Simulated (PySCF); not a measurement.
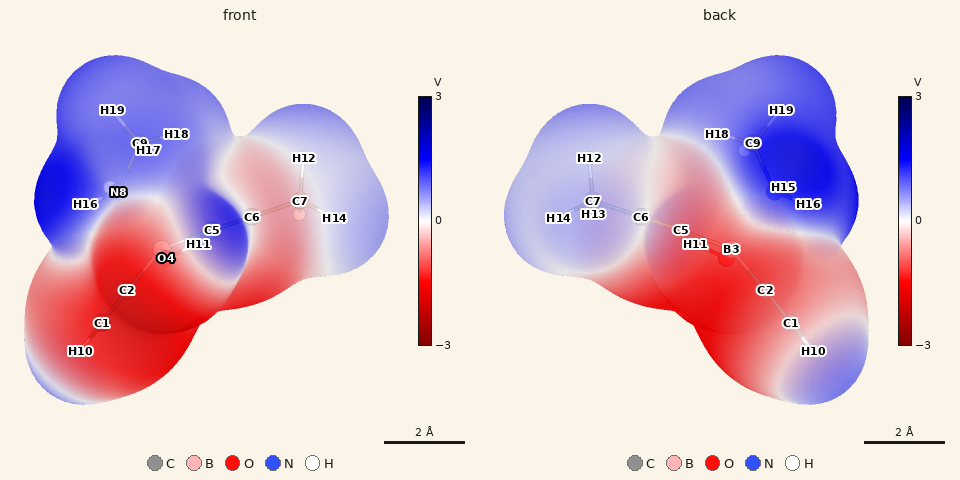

C6H10BNO. The electrostatic potential painted on the density surface at 0.001 e/bohr³, seen from the front and from behind; red is negative and blue positive.

Geometry: GFN2-xTB.

Method: PBE0/pcSseg-1, SCF density, gas phase, non-relativistic in PySCF 2.14.0.

The calculation's input:

```
{"job": {"kind": "nmr", "xc": "PBE0", "basis": "pcSseg-1"}, "charge": 0, "multiplicity": 1}
C     -0.714732     1.366606     3.119394
C     -0.690917     1.124961     1.943230
B     -0.630549     0.832877     0.416805
O     -1.435226     1.674684    -0.382967
C      0.786503     0.464814    -0.105782
C      1.881341     0.240513    -0.552323
C      3.207649    -0.042443    -1.067553
N     -1.494320    -0.765661     0.372101
C     -1.567819    -1.388346    -0.941738
H     -0.734466     1.584720     4.148711
H     -1.106773     1.752827    -1.275748
H      3.189850    -0.936296    -1.693160
H      3.903144    -0.203080    -0.243299
H      3.562923     0.796831    -1.666306
H     -1.014262    -1.356543     1.043397
H     -2.416630    -0.535168     0.728811
H     -2.081729    -0.711230    -1.622069
H     -0.554286    -1.547725    -1.307618
H     -2.099507    -2.343091    -0.921348
```

Launched as:

```sh
OMP_NUM_THREADS=1 python probes_run.py task.json out
```

Q: Describe the electrostatic potential map.

A: The most negative region (about −2.0 V) lies over O4, the most positive (about +1.7 V) over H15 and H16. O4 is a likely acceptor of a hydrogen bond.

Q: What dipole moment does the calculation give?

A: Its dipole moment is 4.85 D.

Run time: the PBE0/pcSseg-1 NMR shielding run behind this (19 atoms in its input) took 78 s on one thread of Arm Neoverse N1, with a peak memory of 0.91 GiB. The host was shared with other jobs, which can slow a run.
